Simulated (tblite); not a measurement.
## Geometry relaxation, with input and output: C6H10F2Si2

C6H10F2Si2, computed with GFN2-xTB geometry optimisation, gas phase (tblite 0.8.0).

It belongs to a series of runs on one base structure; here: SiH2 inserted into a C-C bond.

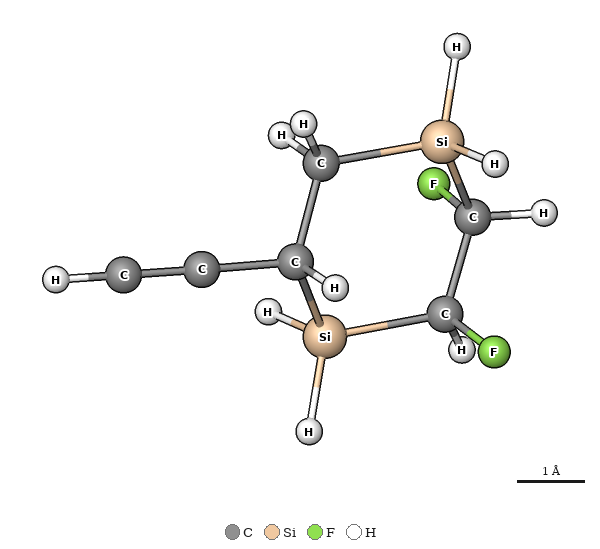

The input geometry (ball-and-stick view, seen at a tilt).

**Input file**
```
{"job": {"kind": "relax", "xc": "GFN2-xTB", "basis": "xTB"}, "charge": 0, "multiplicity": 1}
C      3.753200    -0.393400     0.505200
C      2.606800    -0.146100     0.177500
C      1.229100     0.159700    -0.201800
C      0.534700     0.998100     0.903300
Si    -1.241000     1.538400     0.529800
C     -2.186400    -0.010500     0.012900
F     -2.387700    -0.754900     1.136900
C     -1.505200    -0.892300    -1.033500
F     -1.491700    -0.223300    -2.224500
Si     0.249900    -1.452500    -0.668300
H      4.747200    -0.604500     0.787400
H      1.244100     0.758800    -1.123900
H      1.120400     1.893900     1.128500
H      0.511900     0.414300     1.844100
H     -1.850300     2.209100     1.709700
H     -1.202700     2.516400    -0.585400
H     -3.166000     0.301000    -0.346200
H     -2.121500    -1.800300    -1.189300
H      0.271400    -2.391900     0.483800
H      0.878600    -2.109100    -1.849100
```

The first line tells a small driver script what to run in tblite; the rest is the geometry in Å.

Hardware: 1 CPU thread, shared host.

Launched with:
```bash
OMP_NUM_THREADS=1 python <driver script> task.json out
```

**What the program printed**
```
step      E/eV     max force
  0    -837.50600    1.983
  1    -837.53826    4.589
  2    -837.63678    0.750
  3    -837.65631    0.412
  4    -837.67092    0.217
  5    -837.68015    0.280
  6    -837.68978    0.251
  7    -837.69710    0.208
  8    -837.70134    0.104
  9    -837.70377    0.121
 10    -837.70576    0.095
 11    -837.70744    0.106
 12    -837.70889    0.083
 13    -837.71010    0.102
 14    -837.71117    0.092
 15    -837.71218    0.063
 16    -837.71313    0.065
 17    -837.71395    0.075
 18    -837.71463    0.069
 19    -837.71520    0.059
 20    -837.71575    0.049
 21    -837.71630    0.056
 22    -837.71687    0.068
 23    -837.71749    0.070
 24    -837.71824    0.057
 25    -837.71911    0.068
 26    -837.71997    0.062
 27    -837.72071    0.057
 28    -837.72138    0.057
 29    -837.72207    0.055
 30    -837.72275    0.051
 31    -837.72327    0.051
 32    -837.72365    0.044
 33    -837.72395    0.035
 34    -837.72421    0.034
 35    -837.72442    0.029
 36    -837.72458    0.030
 37    -837.72473    0.030
 38    -837.72491    0.032
 39    -837.72513    0.034
 40    -837.72538    0.042
 41    -837.72561    0.039
 42    -837.72580    0.033
 43    -837.72596    0.027
 44    -837.72610    0.027
 45    -837.72622    0.024
 46    -837.72632    0.021
 47    -837.72639    0.020
 48    -837.72644    0.015
 49    -837.72650    0.017
 50    -837.72654    0.014
 51    -837.72657    0.012
 52    -837.72659    0.011
 53    -837.72661    0.012
 54    -837.72664    0.013
 55    -837.72666    0.010
 56    -837.72668    0.008
```

**Trajectory as extended XYZ (Å, eV, eV/Å), 11 of the 57 frames kept, from step=0 to step=56**
```
20
Properties=species:S:1:pos:R:3:forces:R:3 step=0 energy=-837.50600
C     3.7532   -0.3934    0.5052   -1.8720   0.4020  -0.5170
C     2.6068   -0.1461    0.1775    1.3720  -0.2980   0.3320
C     1.2291    0.1597   -0.2018    0.0630  -0.1220   0.0980
C     0.5347    0.9981    0.9033    0.1430  -0.4410   0.4570
Si   -1.2410    1.5384    0.5298    0.5570   1.1980  -0.0260
C    -2.1864   -0.0105    0.0129    0.0430   0.2010  -0.5920
F    -2.3877   -0.7549    1.1369   -0.1900  -0.6090   0.6010
C    -1.5052   -0.8923   -1.0335   -0.8070  -0.5540   0.3250
F    -1.4917   -0.2233   -2.2245   -0.1160   0.4250  -0.5940
Si    0.2499   -1.4525   -0.6683    1.5340  -0.3000   0.7010
H     4.7472   -0.6045    0.7874   -0.2370   0.0500  -0.0590
H     1.2441    0.7588   -1.1239    0.1810   0.0680   0.1110
H     1.1204    1.8939    1.1285    0.1020  -0.1240  -0.0930
H     0.5119    0.4143    1.8441    0.1600   0.1220  -0.3530
H    -1.8503    2.2091    1.7097    0.0710  -0.3640  -0.3150
H    -1.2027    2.5164   -0.5854   -0.1320  -0.2410   0.1090
H    -3.1660    0.3010   -0.3462   -0.3750  -0.1940  -0.1440
H    -2.1215   -1.8003   -1.1893   -0.0520   0.2840  -0.0490
H     0.2714   -2.3919    0.4838   -0.1230   0.2200  -0.2750
H     0.8786   -2.1091   -1.8491   -0.3220   0.2750   0.2830
20
Properties=species:S:1:pos:R:3:forces:R:3 step=6 energy=-837.68978
C     3.7196   -0.3861    0.4986    0.1710  -0.0340   0.0610
C     2.5979   -0.1375    0.1696   -0.1440   0.0430  -0.0270
C     1.2352    0.1661   -0.1926   -0.0780  -0.0040  -0.0530
C     0.5543    0.9845    0.9179   -0.0130   0.0370   0.1050
Si   -1.2012    1.5761    0.5140   -0.0950  -0.0480  -0.1050
C    -2.1895   -0.0009    0.0086    0.0240  -0.0740  -0.1550
F    -2.3959   -0.7751    1.1432    0.0310  -0.0060   0.0470
C    -1.5048   -0.9039   -1.0284   -0.2360   0.0080   0.0840
F    -1.5023   -0.2117   -2.2333    0.0700   0.0460  -0.0040
Si    0.3046   -1.4463   -0.6239   -0.2210  -0.0660   0.0190
H     4.7067   -0.5963    0.7768    0.0760  -0.0190   0.0220
H     1.2690    0.7698   -1.1050    0.0090   0.1270  -0.0660
H     1.1534    1.8725    1.1235    0.1610  -0.0060   0.0700
H     0.5359    0.3998    1.8418    0.0650  -0.0090  -0.0340
H    -1.8487    2.1720    1.6885    0.0190  -0.0900  -0.0470
H    -1.2162    2.5179   -0.6091   -0.0060  -0.0460  -0.0430
H    -3.1936    0.2681   -0.3528    0.0810  -0.0690   0.0200
H    -2.1433   -1.7861   -1.2024    0.1110   0.1140   0.0270
H     0.2616   -2.3927    0.4901   -0.0080   0.0230   0.0610
H     0.8520   -2.0794   -1.8280   -0.0140   0.0730   0.0200
20
Properties=species:S:1:pos:R:3:forces:R:3 step=11 energy=-837.70744
C     3.7160   -0.3847    0.5009   -0.0220   0.0050  -0.0070
C     2.5924   -0.1367    0.1680    0.0170  -0.0320  -0.0240
C     1.2275    0.1723   -0.1995    0.0540   0.0170   0.0190
C     0.5616    0.9919    0.9245    0.0480  -0.0330  -0.0260
Si   -1.1987    1.5703    0.4944    0.0580  -0.0350   0.0280
C    -2.1928   -0.0065    0.0047   -0.0050   0.0040  -0.0080
F    -2.3862   -0.7759    1.1472    0.0400   0.0090   0.0040
C    -1.5173   -0.9005   -1.0283    0.0070  -0.0350   0.0000
F    -1.4903   -0.2004   -2.2298    0.0150   0.0150   0.0220
Si    0.2796   -1.4446   -0.6092    0.0760   0.0730   0.0100
H     4.7062   -0.5965    0.7777   -0.0360   0.0070   0.0010
H     1.2722    0.7930   -1.1053   -0.0400  -0.0370   0.0210
H     1.1905    1.8607    1.1384   -0.0300  -0.0030   0.0150
H     0.5536    0.3920    1.8392   -0.0350   0.0190  -0.0320
H    -1.8483    2.1416    1.6736   -0.0390  -0.0100   0.0200
H    -1.2209    2.5077   -0.6303    0.0070  -0.0410  -0.0490
H    -3.1973    0.2493   -0.3529   -0.0400   0.0240   0.0370
H    -2.1468   -1.7799   -1.2079   -0.0300  -0.0020  -0.0580
H     0.2548   -2.3877    0.5092   -0.0290   0.0470   0.0330
H     0.8388   -2.0548   -1.8176   -0.0170   0.0080  -0.0060
20
Properties=species:S:1:pos:R:3:forces:R:3 step=17 energy=-837.71395
C     3.7169   -0.3851    0.5016   -0.0180  -0.0010  -0.0150
C     2.5967   -0.1428    0.1545    0.0220   0.0330   0.0110
C     1.2332    0.1768   -0.2012   -0.0230  -0.0040  -0.0110
C     0.5718    0.9924    0.9247   -0.0400   0.0000  -0.0030
Si   -1.1907    1.5610    0.4899   -0.0060   0.0370   0.0010
C    -2.1936   -0.0102    0.0033    0.0010   0.0050   0.0750
F    -2.3653   -0.7734    1.1532    0.0040  -0.0400   0.0340
C    -1.5222   -0.9034   -1.0295    0.0250   0.0400  -0.0490
F    -1.4758   -0.1885   -2.2214    0.0080   0.0430  -0.0450
Si    0.2777   -1.4332   -0.6019   -0.0130  -0.0360  -0.0110
H     4.7043   -0.5977    0.7830    0.0090  -0.0100   0.0040
H     1.2615    0.7944   -1.1077    0.0230   0.0020  -0.0110
H     1.1980    1.8596    1.1519   -0.0260  -0.0110  -0.0090
H     0.5485    0.3878    1.8338    0.0110  -0.0160   0.0230
H    -1.8587    2.1207    1.6680    0.0110  -0.0010  -0.0290
H    -1.2165    2.4772   -0.6534    0.0160  -0.0140  -0.0060
H    -3.2057    0.2492   -0.3325    0.0050  -0.0130   0.0080
H    -2.1540   -1.7754   -1.2346   -0.0090  -0.0130  -0.0020
H     0.2407   -2.3577    0.5304   -0.0030   0.0140   0.0270
H     0.8280   -2.0410   -1.8151    0.0010  -0.0170   0.0060
20
Properties=species:S:1:pos:R:3:forces:R:3 step=22 energy=-837.71687
C     3.7164   -0.3866    0.4982    0.0140   0.0000   0.0060
C     2.5990   -0.1337    0.1503   -0.0270  -0.0170   0.0230
C     1.2326    0.1774   -0.2037    0.0030  -0.0060  -0.0060
C     0.5680    0.9875    0.9256    0.0040   0.0000  -0.0060
Si   -1.1896    1.5607    0.4871   -0.0260  -0.0230  -0.0140
C    -2.1908   -0.0147    0.0138    0.0030  -0.0130  -0.0500
F    -2.3512   -0.7852    1.1616    0.0380  -0.0130  -0.0490
C    -1.5218   -0.8947   -1.0373   -0.0010  -0.0090   0.0330
F    -1.4693   -0.1692   -2.2243   -0.0180   0.0220   0.0620
Si    0.2746   -1.4340   -0.6014    0.0010   0.0040   0.0070
H     4.7022   -0.6009    0.7857   -0.0020   0.0010  -0.0110
H     1.2631    0.7934   -1.1113   -0.0150   0.0190   0.0040
H     1.1901    1.8565    1.1540    0.0090   0.0020   0.0030
H     0.5472    0.3816    1.8352    0.0040  -0.0020  -0.0220
H    -1.8632    2.1167    1.6609    0.0020   0.0430  -0.0030
H    -1.2080    2.4594   -0.6699    0.0060  -0.0010   0.0120
H    -3.2059    0.2433   -0.3131   -0.0070  -0.0220   0.0160
H    -2.1551   -1.7656   -1.2510    0.0150   0.0350  -0.0080
H     0.2317   -2.3366    0.5500   -0.0050   0.0100  -0.0200
H     0.8248   -2.0445   -1.8135    0.0020  -0.0300   0.0240
20
Properties=species:S:1:pos:R:3:forces:R:3 step=28 energy=-837.72138
C     3.7144   -0.3875    0.4941   -0.0100   0.0020   0.0120
C     2.5945   -0.1309    0.1562    0.0000  -0.0170  -0.0430
C     1.2306    0.1801   -0.2093    0.0160   0.0120   0.0170
C     0.5604    0.9824    0.9226    0.0350  -0.0040   0.0120
Si   -1.1959    1.5550    0.4806    0.0300  -0.0080   0.0140
C    -2.1879   -0.0271    0.0224   -0.0080  -0.0220   0.0180
F    -2.3048   -0.8201    1.1581   -0.0050  -0.0040   0.0570
C    -1.5179   -0.8796   -1.0447   -0.0340   0.0090  -0.0230
F    -1.4645   -0.1156   -2.2050    0.0300   0.0090  -0.0450
Si    0.2719   -1.4316   -0.5996   -0.0140   0.0380  -0.0010
H     4.6992   -0.6059    0.7834   -0.0170   0.0080  -0.0110
H     1.2601    0.8016   -1.1135    0.0120  -0.0100   0.0150
H     1.1802    1.8513    1.1569    0.0100   0.0100   0.0030
H     0.5465    0.3679    1.8262   -0.0280   0.0120   0.0000
H    -1.8672    2.1377    1.6414   -0.0110   0.0380   0.0110
H    -1.1917    2.4319   -0.6904   -0.0240   0.0300  -0.0150
H    -3.2149    0.2163   -0.2770   -0.0020  -0.0310   0.0020
H    -2.1530   -1.7406   -1.2849    0.0130  -0.0090  -0.0280
H     0.2135   -2.3012    0.5736   -0.0050  -0.0380  -0.0030
H     0.8213   -2.0735   -1.7941    0.0120  -0.0270   0.0070
20
Properties=species:S:1:pos:R:3:forces:R:3 step=34 energy=-837.72421
C     3.7104   -0.3877    0.4957   -0.0020  -0.0040  -0.0080
C     2.5927   -0.1361    0.1478    0.0080   0.0030   0.0100
C     1.2300    0.1816   -0.2103   -0.0190   0.0090   0.0030
C     0.5619    0.9829    0.9234   -0.0310   0.0130   0.0000
Si   -1.1972    1.5534    0.4791   -0.0020   0.0250  -0.0010
C    -2.1874   -0.0382    0.0308    0.0040   0.0220   0.0180
F    -2.2787   -0.8372    1.1664    0.0180   0.0090  -0.0090
C    -1.5185   -0.8702   -1.0537    0.0200  -0.0020  -0.0040
F    -1.4552   -0.0854   -2.2010    0.0080   0.0010   0.0110
Si    0.2665   -1.4274   -0.5987    0.0160  -0.0210   0.0020
H     4.6958   -0.6067    0.7786    0.0180  -0.0040   0.0060
H     1.2623    0.8061   -1.1115   -0.0060  -0.0050  -0.0110
H     1.1811    1.8516    1.1619    0.0000  -0.0160  -0.0020
H     0.5387    0.3657    1.8246    0.0050   0.0100   0.0120
H    -1.8687    2.1641    1.6293    0.0160  -0.0160  -0.0240
H    -1.1936    2.4252   -0.6987   -0.0240  -0.0070   0.0120
H    -3.2219    0.1896   -0.2525   -0.0080   0.0070   0.0100
H    -2.1477   -1.7280   -1.3164   -0.0150  -0.0090  -0.0180
H     0.2013   -2.2945    0.5769   -0.0120  -0.0190  -0.0030
H     0.8229   -2.0981   -1.7748    0.0060   0.0050  -0.0020
20
Properties=species:S:1:pos:R:3:forces:R:3 step=39 energy=-837.72513
C     3.7101   -0.3898    0.4937    0.0040   0.0020  -0.0020
C     2.5921   -0.1349    0.1486   -0.0090   0.0060   0.0100
C     1.2277    0.1818   -0.2092    0.0100  -0.0320   0.0010
C     0.5579    0.9840    0.9236    0.0270  -0.0070  -0.0010
Si   -1.1983    1.5563    0.4762   -0.0060  -0.0110  -0.0140
C    -2.1850   -0.0390    0.0336    0.0060  -0.0200  -0.0160
F    -2.2629   -0.8386    1.1693    0.0160  -0.0010   0.0070
C    -1.5168   -0.8683   -1.0561   -0.0030   0.0030   0.0040
F    -1.4470   -0.0750   -2.1971    0.0140   0.0080   0.0050
Si    0.2677   -1.4312   -0.5968   -0.0180  -0.0080   0.0030
H     4.6967   -0.6073    0.7773   -0.0150   0.0010  -0.0070
H     1.2597    0.8042   -1.1129   -0.0120  -0.0150   0.0160
H     1.1816    1.8482    1.1633    0.0010   0.0320  -0.0110
H     0.5356    0.3706    1.8276   -0.0150  -0.0130  -0.0070
H    -1.8666    2.1708    1.6224   -0.0120   0.0030   0.0250
H    -1.2053    2.4250   -0.7012   -0.0080   0.0130  -0.0210
H    -3.2240    0.1831   -0.2397    0.0140   0.0030  -0.0020
H    -2.1480   -1.7223   -1.3316    0.0080   0.0210   0.0190
H     0.1924   -2.3024    0.5764   -0.0020   0.0000  -0.0140
H     0.8274   -2.1046   -1.7705    0.0010   0.0150   0.0050
20
Properties=species:S:1:pos:R:3:forces:R:3 step=45 energy=-837.72622
C     3.7096   -0.3913    0.4903    0.0010   0.0020   0.0090
C     2.5897   -0.1346    0.1531   -0.0090  -0.0220  -0.0030
C     1.2242    0.1744   -0.2044    0.0020   0.0200   0.0060
C     0.5556    0.9859    0.9223   -0.0100   0.0010  -0.0010
Si   -1.1999    1.5606    0.4699    0.0010   0.0000   0.0040
C    -2.1784   -0.0414    0.0366    0.0020   0.0070   0.0000
F    -2.2361   -0.8409    1.1739    0.0010  -0.0040   0.0000
C    -1.5128   -0.8635   -1.0586   -0.0100   0.0070   0.0070
F    -1.4298   -0.0584   -2.1904    0.0030   0.0020  -0.0040
Si    0.2647   -1.4384   -0.5933    0.0050   0.0170   0.0090
H     4.6958   -0.6081    0.7739    0.0010   0.0030  -0.0060
H     1.2517    0.7931   -1.1101    0.0060  -0.0080  -0.0150
H     1.1800    1.8518    1.1586   -0.0060  -0.0140  -0.0080
H     0.5263    0.3737    1.8275   -0.0040   0.0180  -0.0010
H    -1.8666    2.1750    1.6190   -0.0030  -0.0050   0.0050
H    -1.2230    2.4269   -0.7104    0.0100  -0.0010   0.0020
H    -3.2213    0.1751   -0.2246    0.0040  -0.0130  -0.0010
H    -2.1483   -1.7098   -1.3447    0.0020   0.0060  -0.0010
H     0.1799   -2.3144    0.5731    0.0000  -0.0170   0.0170
H     0.8335   -2.1051   -1.7649    0.0030   0.0000  -0.0170
20
Properties=species:S:1:pos:R:3:forces:R:3 step=50 energy=-837.72654
C     3.7085   -0.3907    0.4917   -0.0050  -0.0010   0.0000
C     2.5873   -0.1398    0.1543    0.0030   0.0080   0.0040
C     1.2228    0.1732   -0.2031   -0.0060  -0.0110  -0.0030
C     0.5534    0.9874    0.9205    0.0010   0.0050  -0.0030
Si   -1.2015    1.5629    0.4687   -0.0010   0.0030   0.0030
C    -2.1761   -0.0414    0.0381   -0.0060   0.0000   0.0040
F    -2.2273   -0.8421    1.1752    0.0020   0.0000   0.0000
C    -1.5110   -0.8605   -1.0586    0.0070  -0.0040  -0.0040
F    -1.4234   -0.0527   -2.1885    0.0020   0.0020   0.0050
Si    0.2643   -1.4400   -0.5902   -0.0020  -0.0130  -0.0050
H     4.6958   -0.6077    0.7711    0.0020   0.0000   0.0010
H     1.2514    0.7873   -1.1123    0.0080  -0.0030   0.0030
H     1.1789    1.8520    1.1552    0.0040   0.0090  -0.0030
H     0.5218    0.3791    1.8279    0.0020   0.0030   0.0020
H    -1.8678    2.1744    1.6198   -0.0010  -0.0030  -0.0020
H    -1.2253    2.4276   -0.7127    0.0070   0.0010   0.0050
H    -3.2203    0.1692   -0.2203   -0.0130   0.0010   0.0010
H    -2.1479   -1.7038   -1.3484   -0.0020  -0.0070  -0.0060
H     0.1766   -2.3213    0.5737    0.0040   0.0040  -0.0060
H     0.8345   -2.1025   -1.7652   -0.0060   0.0050   0.0040
20
Properties=species:S:1:pos:R:3:forces:R:3 step=56 energy=-837.72668
C     3.7076   -0.3914    0.4929    0.0040  -0.0010   0.0000
C     2.5863   -0.1399    0.1568    0.0000  -0.0060   0.0040
C     1.2217    0.1710   -0.2021    0.0050   0.0020  -0.0010
C     0.5530    0.9894    0.9190    0.0020  -0.0020   0.0020
Si   -1.2025    1.5635    0.4687   -0.0040  -0.0040  -0.0050
C    -2.1773   -0.0417    0.0384    0.0010  -0.0060  -0.0010
F    -2.2242   -0.8421    1.1759   -0.0040   0.0010   0.0030
C    -1.5113   -0.8604   -1.0585   -0.0010   0.0000  -0.0010
F    -1.4199   -0.0502   -2.1863   -0.0010   0.0000  -0.0010
Si    0.2632   -1.4422   -0.5898    0.0020   0.0040   0.0020
H     4.6959   -0.6069    0.7701    0.0010   0.0000   0.0040
H     1.2541    0.7827   -1.1127   -0.0060   0.0030  -0.0020
H     1.1795    1.8543    1.1509   -0.0020   0.0040  -0.0060
H     0.5213    0.3839    1.8281    0.0060   0.0000   0.0040
H    -1.8692    2.1729    1.6207   -0.0020  -0.0010  -0.0010
H    -1.2229    2.4294   -0.7113   -0.0010   0.0040  -0.0010
H    -3.2229    0.1666   -0.2182    0.0040   0.0000   0.0040
H    -2.1479   -1.7033   -1.3517   -0.0010   0.0060  -0.0020
H     0.1773   -2.3245    0.5729    0.0010   0.0000  -0.0030
H     0.8331   -2.1003   -1.7669   -0.0040  -0.0010   0.0000
```

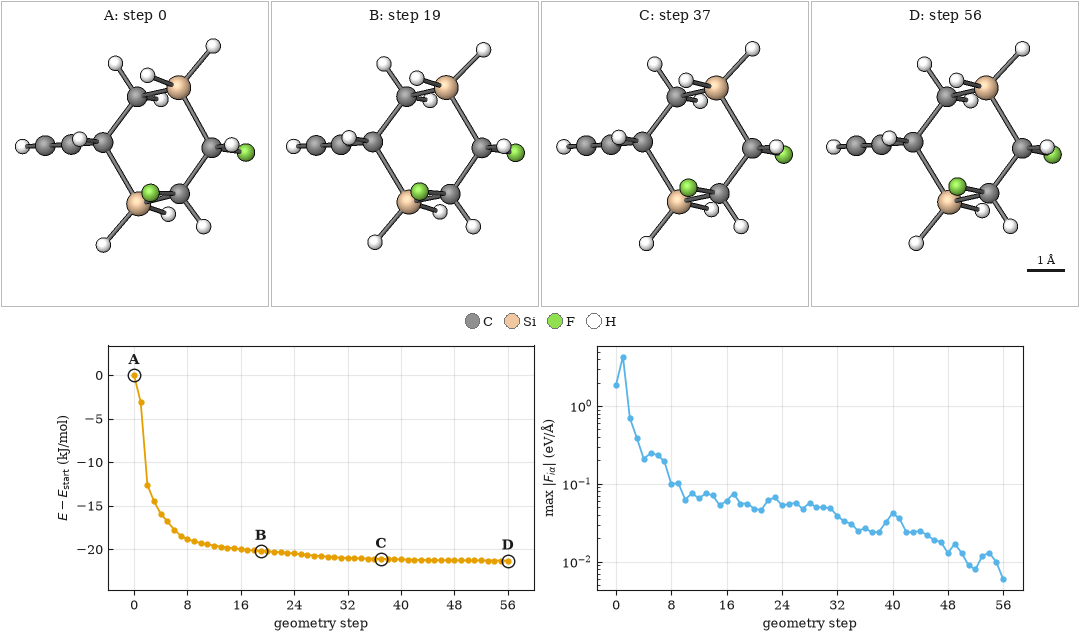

Frames of the relaxation (ball-and-stick view, seen at a tilt) above the curves, on which the letters mark them (steps are counted from 0).

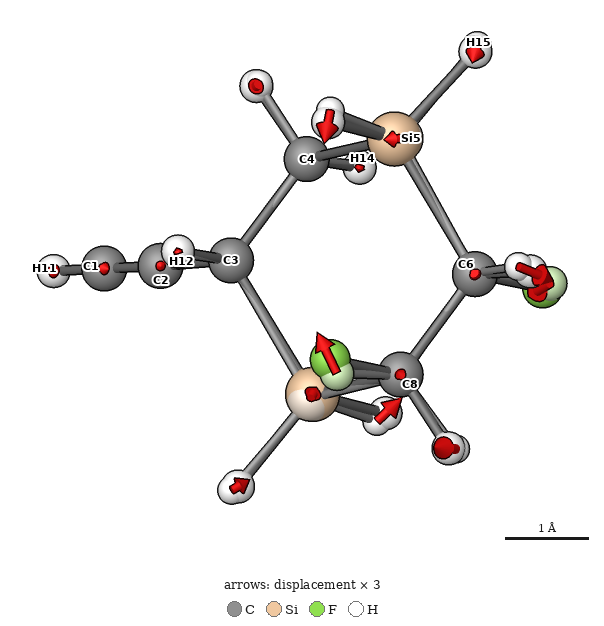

Start (faint) and end (solid) with the displacements as red arrows, magnified 3 times (ball-and-stick view, seen at a tilt). The two geometries are laid on each other by the best rigid fit. The largest moves after the best rigid fit, 0.19 Å, are those of F7, F9, H17 and H18. Largest moves by element: H 0.19 Å, F 0.19 Å, Si 0.08 Å, C 0.05 Å. Distances before and after: C8–Si10 1.878 → 1.925 Å, Si5–C6 1.887 → 1.927 Å, C6–F7 1.363 → 1.392 Å, C3–Si10 1.943 → 1.916 Å. Among the angles that change: C8–Si10–H20 111.8° → 107.4°, H15–Si5–H16 108.0° → 112.4°, C4–Si5–H16 108.2° → 112.5°. The energy falls by 21.3 kJ/mol in 56 geometry steps. The largest force component goes from 1.9 to 0.006 eV/Å. (Atoms are counted from 1 in the order of the input.)

**Key numbers**

```tsv
quantity	value
outcome	converged
total energy	−837.7267 eV
wall time	0.57 s
peak memory	0.18 GiB
```

Hardware: one thread of Arm Neoverse V1. The machine was shared with other jobs.
